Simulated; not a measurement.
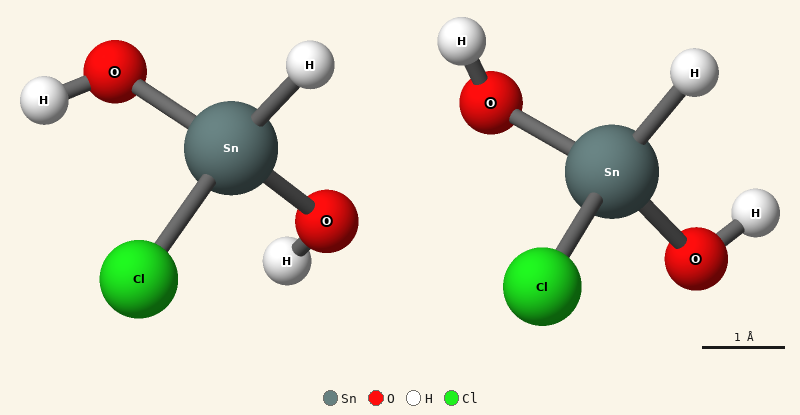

Two geometries of SnH$_{3}$O$_{2}$Cl, drawn at one scale. One is the start of a relaxation, the other its converged end. The picture is a ball-and-stick view, seen from a free direction.

All numbers below come from RKS B3LYP-D4/def2-SVP. Set-up: no spin polarisation; force threshold 0.02 eV/Å; at most 40 steps.

### Which of the two is the end point?

The left one is the relaxed one. The run prepares the start of a later molecular dynamics calculation, from a guessed geometry. Over 19 accepted moves (23 points after the start) the energy falls by 0.302 eV. The largest force component goes from 1.7 to 0.0093 eV/Å. The line search rejected the trial steps at points 12, 14, 18, 21 of the run, counted from 0. The forces were under the threshold at step 20 (counted from 0), but the run went on from there. The atom that moves furthest after the best rigid fit is an H atom (1.05 Å). By element the largest moves are H 1.05 Å, O 0.61 Å, Sn 0.40 Å, Cl 0.32 Å. Some distances before and after: H–O 1.010 → 0.968 Å, Cl–Sn 2.408 → 2.368 Å, H–Sn 1.739 → 1.702 Å, O–Sn 1.960 → 1.976 Å. Among the angles between lasting bonds that change: O–Sn–Cl 109.5° → 104.7°, O–Sn–H 109.5° → 113.9°, Sn–O–H 109.5° → 112.7°. Among other motions, groups turn about O–Sn by about 140°, O–Sn by about 80°.

Cost: the B3LYP-D4/def2-SVP relaxation behind this (7 atoms in its input) took 2 min of wall time on one thread of Arm Neoverse V1, with a peak memory of 0.19 GiB. Command: `dft run input.yaml --threads 1 --pin off --max-ram 2048MiB --backend cpu --events-out ev --progress --plain --runs-dir out`. The host was shared, and the program was a development build.
